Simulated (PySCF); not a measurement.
C$_{2}$H$_{10}$In$_{2}$Te$_{2}$

```xyz
16

In    1.4002   -1.1714    0.5850
H     0.8306   -2.6547    1.2625
H     2.9985   -0.5718    0.3268
Te   -0.0619   -0.9913   -1.9068
C    -1.5346   -2.4867   -1.3575
In   -1.4142    1.1806   -0.5512
H    -0.8720    2.6652   -1.2446
H    -2.9971    0.5433   -0.2848
Te    0.0589    1.0073    1.9345
C     1.5383    2.4770    1.3478
H    -1.1544   -3.0655   -0.5069
H    -1.6890   -3.1388   -2.2255
H    -2.4699   -1.9816   -1.0872
H     2.4797    2.2385    1.8572
H     1.1752    3.4650    1.6563
H     1.6774    2.4511    0.2606
```

Geometry: PBE0-D3(BJ)/def2-SVP; core potentials replace the inner electrons of In and Te.

These are results of PBE0/def2-SVPD, SCF density, gas phase, scalar-relativistic core potentials on the heavy atoms (PySCF 2.14.0), not measurements.

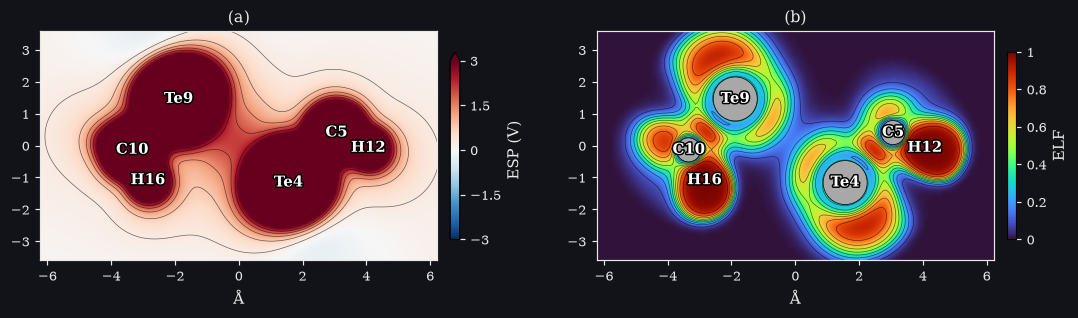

Figure 1. (a) molecular electrostatic potential; (b) electron localisation function on the plane of atoms Te4, C5 and H12. Grey discs cover the atomic cores in the ELF map.

### What do the fields say about this system?

Atoms in the plane: Te, C and H.
C–Te (2.17 Å): the ELF peaks at about 0.90 between the atoms; a covalent bond.
C–H (1.10 Å): the ELF climbs to about 1 towards the hydrogen, as it does in any bond to H; a covalent bond by its length.
The ELF also peaks beside Te4 and Te9, away from the bonds: lone-pair regions.
The potential has no marked negative region in this plane.

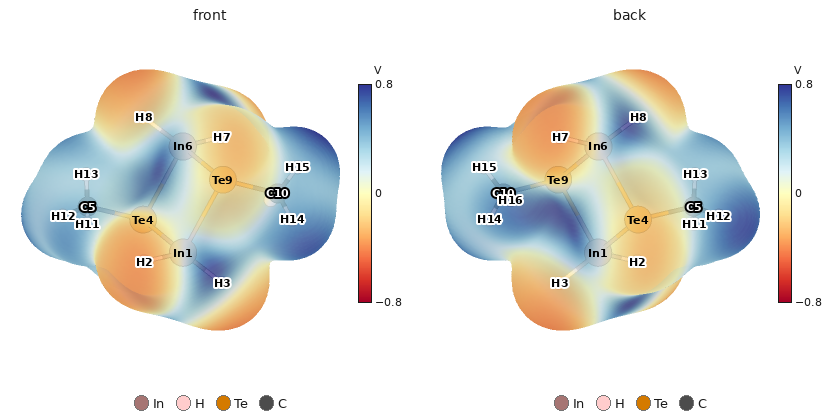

Figure 2. The electrostatic potential painted on the density surface at 0.001 e/bohr³, seen from the front and from behind; red is negative and blue positive.

### Which sites attract a positive test charge, and which a negative one?

A positive charge is drawn to the negative regions and a negative charge to the positive ones. The most negative region (about −0.4 V) lies over H2, H3, H7 and H8, the most positive (about +0.8 V) over the H, In and Te atoms.

### How polar is the molecule by this calculation?

Its dipole moment is 0.07 D.

Cost: a run of the TDDFT PBE0/def2-SVPD calculation behind this (16 atoms in its input) took 4.7 min (wall time) on one thread of Intel Xeon 6975P-C, with a peak memory of 1.4 GiB. The host was shared, so the time is rough.
